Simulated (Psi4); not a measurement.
# AlNH3O: single-point calculation

System: AlNH3O, multiplicity 2.
Method: CASSCF/6-31G*, ROHF (Psi4 1.11).

A bond length was changed on purpose from its optimised value.

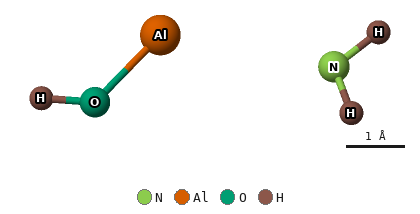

*The structure as given in the input (ball-and-stick view, seen at a tilt). Sticks mark near contacts.*

Input (calc.py)
```python
import psi4

psi4.set_memory(1600000000)
psi4.set_num_threads(1)
psi4.core.set_output_file('output.dat', False)

geom = psi4.geometry("""
0 2
N     -2.139141    -0.048671    -1.425979
Al     0.595200     0.601300     0.070700
O      1.194100    -0.618500     1.101200
H     -2.649541    -0.912471    -1.322379
H     -2.609941     0.572729    -2.061979
H      2.005700    -0.525100     1.596800
symmetry c1
""")

options = {'reference': 'rohf', 'puream': True, 'scf_type': 'df', 'restricted_docc': [13], 'active': [5], 'mcscf_type': 'df', 'mcscf_maxiter': 80, 'mcscf_r_convergence': 0.0001, 'mcscf_e_convergence': 1e-06, 'nat_orbs': True, 'maxiter': 100}
psi4.set_options(options)

e = psi4.energy("casscf/6-31G*", molecule=geom)
print(f'casscf/6-31G* energy: {e:.10f} Eh')
for k, v in sorted(psi4.core.scalar_variables().items()):
    print(f'{k:45s} {v:18.10f}')
```

Run on 1 thread of Intel Xeon (Sapphire Rapids), 16 GiB of memory available, shared host.

Command:
```bash
python calc.py
```

The program's output
```
=> Loading Basis Set <=

    Name: 6-31G*
    Role: ORBITAL
    Keyword: BASIS

         ---------------------------------------------------------
                                   SCF
                             ROHF Reference
                        1 Threads,   1525 MiB Core
         ---------------------------------------------------------

  ==> Geometry <==

    Molecular point group: c1
    Full point group: C1

    Geometry (in Angstrom), charge = 0, multiplicity = 2:

       Center              X                  Y                   Z               Mass
    ------------   -----------------  -----------------  -----------------  -----------------
         N           -2.171225171294    -0.128300205461    -1.388506868152    14.003074004430
         AL           0.563115828706     0.521670794539     0.108172131848    26.981538530000
         O            1.162015828706    -0.698129205461     1.138672131848    15.994914619570
         H           -2.681625171294    -0.992100205461    -1.284906868152     1.007825032230
         H           -2.642025171294     0.493099794539    -2.024506868152     1.007825032230
         H            1.973615828706    -0.604729205461     1.634272131848     1.007825032230

  Running in c1 symmetry.

  Rotational constants: A =      0.85145  B =      0.10029  C =      0.08972 [cm^-1]
  Rotational constants: A =  25525.90483  B =   3006.62093  C =   2689.79761 [MHz]
  Nuclear repulsion =   75.668915580954973

  Charge       = 0
  Multiplicity = 2
  Electrons    = 31
  Nalpha       = 16
  Nbeta        = 15

  ==> Algorithm <==

  SCF Algorithm Type is DF.
  DIIS enabled.
  MOM disabled.
  Fractional occupation disabled.
  Guess Type is SAD.
  Energy threshold   = 1.00e-08
  Density threshold  = 1.00e-08
  Integral threshold = 1.00e-12

  ==> Primary Basis <==

  Basis Set: 6-31G*
    Blend: 6-31G*
    Number of shells: 26
    Number of basis functions: 52
    Number of Cartesian functions: 55
    Spherical Harmonics?: true
    Max angular momentum: 2

   => Loading Basis Set <=

    Name: (6-31G* AUX)
    Role: JKFIT
    Keyword: DF_BASIS_SCF

  ==> Integral Setup <==

  DFHelper Memory: AOs need 0.007 GiB; user supplied 1.118 GiB.
  SCF_SUBTYPE=INCORE selected. In-core MEM_DF algorithm will be used.
  Using in-core AOs.

  ==> MemDFJK: Density-Fitted J/K Matrices <==

    J tasked:                   Yes
    K tasked:                   Yes
    wK tasked:                   No
    Memory [MiB]:              1144
    Algorithm:                 Core
    Schwarz Cutoff:           1E-12
    Mask sparsity (%):       3.8462
    Fitting Condition:        1E-10

   => Auxiliary Basis Set <=

  Basis Set: (6-31G* AUX)
    Blend: CC-PVDZ-JKFIT
    Number of shells: 111
    Number of basis functions: 321
    Number of Cartesian functions: 367
    Spherical Harmonics?: true
    Max angular momentum: 3

  Minimum eigenvalue in the overlap matrix is 2.6527125422E-02.
  Reciprocal condition number of the overlap matrix is 7.2100269721E-03.
    Using symmetric orthogonalization.

  ==> Pre-Iterations <==

  SCF Guess: Superposition of Atomic Densities via on-the-fly atomic UHF (no occupation information).

   -------------------------
    Irrep   Nso     Nmo
   -------------------------
     A         52      52
   -------------------------
    Total      52      52
   -------------------------

  ==> Iterations <==

                           Total Energy        Delta E     RMS |[F,P]|

   @DF-ROHF iter SAD:  -371.42280812292290   -3.71423e+02   0.00000e+00
   @DF-ROHF iter   1:  -372.52562171192869   -1.10281e+00   1.02638e-02 DIIS
   @DF-ROHF iter   2:  -372.21345240344795    3.12169e-01   1.49306e-02 DIIS
   @DF-ROHF iter   3:  -372.76590563677223   -5.52453e-01   3.56920e-03 DIIS
   @DF-ROHF iter   4:  -372.83296530814562   -6.70597e-02   5.33358e-03 DIIS
   @DF-ROHF iter   5:  -372.88564282919356   -5.26775e-02   3.47676e-03 DIIS
   @DF-ROHF iter   6:  -372.90770759740406   -2.20648e-02   2.44795e-03 DIIS
   @DF-ROHF iter   7:  -372.92642930179125   -1.87217e-02   9.53655e-04 DIIS
   @DF-ROHF iter   8:  -372.92956809798682   -3.13880e-03   2.14873e-04 DIIS
   @DF-ROHF iter   9:  -372.92972963589602   -1.61538e-04   4.81571e-05 DIIS
   @DF-ROHF iter  10:  -372.92973914465438   -9.50876e-06   1.78092e-05 DIIS
   @DF-ROHF iter  11:  -372.92974023580121   -1.09115e-06   8.68015e-06 DIIS
   @DF-ROHF iter  12:  -372.92974063860015   -4.02799e-07   1.44059e-06 DIIS
   @DF-ROHF iter  13:  -372.92974065153942   -1.29393e-08   4.98924e-07 DIIS
   @DF-ROHF iter  14:  -372.92974065310955   -1.57013e-09   1.74789e-07 DIIS
   @DF-ROHF iter  15:  -372.92974065327996   -1.70417e-10   5.53811e-08 DIIS
   @DF-ROHF iter  16:  -372.92974065329929   -1.93268e-11   1.13402e-08 DIIS
   @DF-ROHF iter  17:  -372.92974065330020   -9.09495e-13   4.19275e-09 DIIS
  Energy and wave function converged.

  ==> Post-Iterations <==

    Orbital Energies [Eh]
    ---------------------

    Doubly Occupied:

       1A    -58.439528     2A    -20.512813     3A    -15.588262
       4A     -4.861683     5A     -3.171078     6A     -3.170845
       7A     -3.170807     8A     -1.277840     9A     -1.117258
      10A     -0.669218    11A     -0.654068    12A     -0.505158
      13A     -0.491823    14A     -0.468485    15A     -0.278629

    Singly Occupied:

      16A     -0.178784

    Virtual:

      17A      0.083470    18A      0.095381    19A      0.141581
      20A      0.226149    21A      0.288058    22A      0.303707
      23A      0.307496    24A      0.355678    25A      0.383805
      26A      0.496921    27A      0.686957    28A      0.695628
      29A      0.714231    30A      0.762510    31A      0.924840
      32A      0.950201    33A      1.018756    34A      1.059926
      35A      1.148632    36A      1.200627    37A      1.228215
      38A      1.285825    39A      1.338388    40A      1.350517
      41A      1.518475    42A      1.764616    43A      1.958291
      44A      1.977176    45A      1.996414    46A      2.088285
      47A      2.183039    48A      2.272272    49A      2.469917
      50A      2.739511    51A      2.783207    52A      2.821995

    Final Occupation by Irrep:
              A
    DOCC [    15 ]
    SOCC [     1 ]
    NA   [    16 ]
    NB   [    15 ]

  @DF-ROHF Final Energy:  -372.92974065330020

   => Energetics <=

    Nuclear Repulsion Energy =             75.6689155809549732
    One-Electron Energy =                -667.9275650749220858
    Two-Electron Energy =                 219.3289088406669407
    Total Energy =                       -372.9297406533002004

Computation Completed

Properties will be evaluated at   0.000000,   0.000000,   0.000000 [a0]

Properties computed using the SCF density matrix

 Multipole Moments:

 ------------------------------------------------------------------------------------
     Multipole            Electronic (a.u.)      Nuclear  (a.u.)        Total (a.u.)
 ------------------------------------------------------------------------------------

 L = 1.  Multiply by 2.5417464519 to convert [e a0] to [Debye]
 Dipole X            :          2.9332128           -3.6509099           -0.7176971
 Dipole Y            :          1.3703666           -1.5215023           -0.1511358
 Dipole Z            :          1.2583126           -1.6612108           -0.4028982
 Magnitude           :                                                    0.8368143

 ------------------------------------------------------------------------------------

	total time  =          1 seconds =       0.02 minutes
  Constructing Basis Sets for MCSCF...

   => Loading Basis Set <=

    Name: (6-31G* AUX)
    Role: JKFIT
    Keyword: DF_BASIS_SCF

         ---------------------------------------------------------
                Multi-Configurational Self-Consistent Field
                            (a 'D E T C I' module)

         ---------------------------------------------------------

Warning: iopen=0,opentype!=closed. Making iopen=1

   ==> Parameters <==

    EX LEVEL       =        5      H0 BLOCKSIZE  =     1000
    VAL EX LEVEL   =        0      H0 GUESS SIZE =     1000
    H0COUPLINGSIZE =        0      H0 COUPLING   =       NO
    MAXITER        =       12      NUM PRINT     =       20
    NUM ROOTS      =        1      ICORE         =        1
    PRINT LVL      =        1      FCI           =      YES
    R CONV         = 1.00e-07      MIXED         =      YES
    E CONV         = 1.00e-06      MIXED4        =      YES
    R4S            =       NO      REPL OTF      =       NO
    DIAG METHOD    =      SEM      FOLLOW ROOT   =        0
    PRECONDITIONER = DAVIDSON      UPDATE        = DAVIDSON
    S              =   0.5000      Ms0           =       NO
    GUESS VECTOR   =  H0BLOCK      OPENTYPE      = HIGHSPIN
    COLLAPSE SIZE  =        1      HD AVG        = EVANGELISTI
    MAX NUM VECS   =       13      REF SYM       =     AUTO
    IOPEN        =      YES

    EX ALLOW       =  1  1  1  1  1
    STATE AVERAGE  =  0(1.00)

   ==> CI Orbital and Space information <==

   ------------------------------------
               Space    Total     A
   ------------------------------------
                 Nso       52    52
                 Nmo       52    52
               Ndocc       15    15
               Nsocc        1     1
   ------------------------------------
               MCSCF Spaces
   ------------------------------------
         Frozen DOCC        0     0
     Restricted DOCC       13    13
              Active        5     5
     Restricted UOCC       34    34
         Frozen UOCC        0     0
   ------------------------------------

   ==> Setting up CI strings <==

    There are 10 alpha and 10 beta strings
    The CI space requires 100 (1.00E+02) determinants and 1 blocks

   ==> Setting up DF-MCSCF integrals <==

  DFHelper Memory: AOs need 0.007 GiB; user supplied 1.192 GiB.
  SCF_SUBTYPE=INCORE selected. In-core MEM_DF algorithm will be used.
  Using in-core AOs.

  ==> MemDFJK: Density-Fitted J/K Matrices <==

    J tasked:                   Yes
    K tasked:                   Yes
    wK tasked:                   No
    Memory [MiB]:              1220
    Algorithm:                 Core
    Schwarz Cutoff:           1E-12
    Mask sparsity (%):       3.8462
    Fitting Condition:        1E-10

   => Auxiliary Basis Set <=

  Basis Set: (6-31G* AUX)
    Blend: CC-PVDZ-JKFIT
    Number of shells: 111
    Number of basis functions: 321
    Number of Cartesian functions: 367
    Spherical Harmonics?: true
    Max angular momentum: 3

  DFHelper Memory: AOs need 0.007 GiB; user supplied 1.192 GiB.
  SCF_SUBTYPE=INCORE selected. In-core MEM_DF algorithm will be used.
  Using in-core AOs.

   ==> Starting DF-MCSCF iterations <==

           Iter         Total Energy       Delta E   Orb RMS    CI RMS  NCI NORB
   @DF-MCSCF  1:   -372.939004988578   -9.2643e-03  1.27e-03  1.46e-13    1    1  Initial CI
   @DF-MCSCF  2:   -372.955137468377   -1.6132e-02  1.48e-03  9.72e-07    9    1  TS
   @DF-MCSCF  3:   -372.956889722703   -1.7523e-03  6.99e-04  4.08e-07    9    1  TS
   @DF-MCSCF  4:   -372.957218996061   -3.2927e-04  3.56e-04  1.45e-07    8    1  TS, DIIS
   @DF-MCSCF  5:   -372.957290696019   -7.1700e-05  1.80e-04  3.06e-07    7    1  TS, DIIS
   @DF-MCSCF  6:   -372.957313819700   -2.3124e-05  6.21e-05  4.55e-08    8    1  TS, DIIS
   @DF-MCSCF  7:   -372.957314702977   -8.8328e-07  2.84e-05  4.90e-08    7    1  TS, DIIS

          @DF-MCSCF has converged!

   @DF-MCSCF Final Energy: -372.957314702976987

   Computing CI Natural Orbitals

   ==> Starting CI iterations <==

    H0 Block Eigenvalue = -372.95731470

    Simultaneous Expansion Method (Block Davidson Method)
    Using 1 initial trial vectors

     Iter   Root       Total Energy       Delta E      C RMS

   @CI  0:     0   -372.957314702977   -4.5963E+00   3.7031E-13
    Warning: Norm of correction (root 0) is < 1.0E-13
   @CI  1:     0   -372.957314702977   0.0000E+00   1.1277E-13 c

   ==> Energetics <==

    SCF energy =         -372.929740653300200
    Total MCSCF energy = -372.957314702976987

   ==> MCSCF root 0 information <==

    MCSCF Root 0 energy =  -372.957314702976987

   Active Space Natural occupation numbers:

         A   1.999623         A   1.894674         A   1.000057
         A   0.057976         A   0.047670

   The 20 most important determinants:

    *   1    0.973207  (    0,    0)  14AX 15AX 16AA
    *   2    0.169612  (    2,    3)  14AX 16AA 17AX
    *   3    0.154289  (    5,    6)  14AX 16AA 18AX
    *   4    0.013410  (    3,    4)  15AX 16AA 17AX
    *   5   -0.007741  (    2,    1)  14AX 16AX 17AA
    *   6   -0.005221  (    4,    1)  14AX 15AA 16AB 18AA
    *   7   -0.002612  (    5,    0)  14AX 15AB 16AA 18AA
    *   8   -0.002609  (    0,    6)  14AX 15AA 16AA 18AB
    *   9    0.002367  (    9,    9)  16AA 17AX 18AX
    *  10    0.001350  (    1,    0)  14AX 15AX 17AA
    *  11   -0.001157  (    3,    6)  14AB 15AA 16AA 17AA 18AB
    *  12   -0.001127  (    5,    4)  14AA 15AB 16AA 17AB 18AA
    *  13    0.001089  (    4,    3)  14AX 15AA 17AB 18AA
    *  14   -0.000924  (    9,    0)  14AB 15AB 16AA 17AA 18AA
    *  15   -0.000917  (    0,    9)  14AA 15AA 16AA 17AB 18AB
    *  16    0.000677  (    1,    6)  14AX 15AA 17AA 18AB
    *  17   -0.000553  (    3,    2)  15AX 16AX 17AA
    *  18    0.000416  (    6,    7)  15AX 16AA 18AX
    *  19    0.000412  (    7,    0)  14AX 15AB 17AA 18AA
    *  20    0.000359  (    5,    9)  14AA 16AA 17AB 18AX

Properties will be evaluated at   0.000000,   0.000000,   0.000000 [a0]

Properties computed using the CASSCF density matrix

 Multipole Moments:

 ------------------------------------------------------------------------------------
     Multipole            Electronic (a.u.)      Nuclear  (a.u.)        Total (a.u.)
 ------------------------------------------------------------------------------------

 L = 1.  Multiply by 2.5417464519 to convert [e a0] to [Debye]
 Dipole X            :          2.9428580           -3.6509099           -0.7080519
 Dipole Y            :          1.5008651           -1.5215023           -0.0206372
 Dipole Z            :          1.1974547           -1.6612108           -0.4637562
 Magnitude           :                                                    0.8466600

 ------------------------------------------------------------------------------------
```

Standard output
```
casscf/6-31G* energy: -372.9573147030 Eh
CI CORRELATION ENERGY                              -0.0275740497
CI ROOT 0 CORRELATION ENERGY                       -0.0275740497
CI ROOT 0 TOTAL ENERGY                           -372.9573147030
CI TOTAL ENERGY                                  -372.9573147030
CURRENT CORRELATION ENERGY                         -0.0275740497
CURRENT ENERGY                                   -372.9573147030
CURRENT REFERENCE ENERGY                         -372.9297406533
DD SOLVATION ENERGY                                 0.0000000000
DETCI AVG DVEC NORM                                 0.0000000000
FCI CORRELATION ENERGY                             -0.0275740497
FCI TOTAL ENERGY                                 -372.9573147030
HF KINETIC ENERGY                                 372.9537490491
HF POTENTIAL ENERGY                              -745.8834897024
HF TOTAL ENERGY                                  -372.9297406533
HF VIRIAL RATIO                                     1.9999356263
MCSCF TOTAL ENERGY                               -372.9573147030
NUCLEAR REPULSION ENERGY                           75.6689155810
ONE-ELECTRON ENERGY                              -667.9275650749
PCM POLARIZATION ENERGY                             0.0000000000
PE ENERGY                                           0.0000000000
SCF ITERATION ENERGY                             -372.9297406533
SCF ITERATIONS                                     17.0000000000
SCF TOTAL ENERGY                                 -372.9297406533
TWO-ELECTRON ENERGY                               219.3289088407
```

Results in brief

- outcome: converged
- total energy: −372.957315 hartree
- SCF energy: −372.929741 hartree
- CASSCF energy: −372.957315 hartree
- correlation energy: −0.027574 hartree
- basis functions: 52
- wall time: 2.2 s
- peak memory: 0.17 GiB

Remarks

Further notes kept with the run: active space taken by orbital order; may be a local solution.
